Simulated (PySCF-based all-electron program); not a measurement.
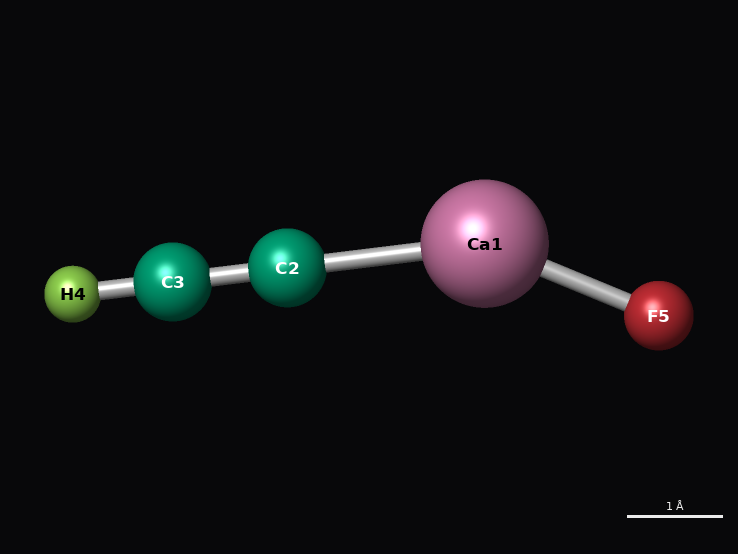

Source: calculation with PySCF-based all-electron program.

The view is orthographic, and the bar gives the scale. Geometry: a fixed input geometry, not necessarily a minimum.

Write Cartesian coordinates in Å in the frame of the picture: x to the right, y up, z towards the viewer, origin at the mean of the atomic positions.

```xyz
5
C2HCaF
Ca   1.58   0.39   0.17
C   -0.51   0.14   0.00
C   -1.72  -0.01  -0.11
H   -2.77  -0.14  -0.20
F    3.42  -0.37   0.14
```
